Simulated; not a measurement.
# V/MgO/V, plane by plane

A film of MgO between V on both sides, with empty space beyond the electrodes. The atoms were relaxed with PBE.

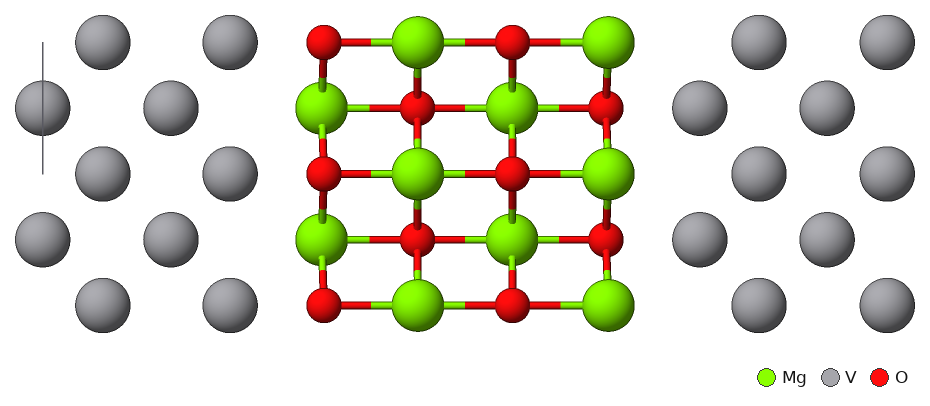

MgO has the rock-salt structure here. Left to right the picture shows four planes of V, four planes that hold Mg and O, and four planes of V. From its first to its last plane the MgO film measures 6.44 Å. On both sides the electrode's nearest plane stands 2.10 Å away. To share one net in the plane, the materials are stretched (+) or compressed (−) along the interface: MgO by −0.8 %.

```
plane         atoms  distance to the next (Å)
    1           1 V                      1.36
    2           1 V                      1.54
    3           1 V                      1.34
    4           1 V                      2.10
    5  1 O and 1 Mg                      2.15
    6  1 O and 1 Mg                      2.14
    7  1 O and 1 Mg                      2.15
    8  1 O and 1 Mg                      2.10
    9           1 V                      1.34
   10           1 V                      1.54
   11           1 V                      1.36
   12           1 V
```

The run (relaxation of atoms, PBE, MgV2O, 16 atoms, k-mesh 8×8×1, cutoff 420 eV) took 47 s on 4 threads of Arm Neoverse V1, shared host.
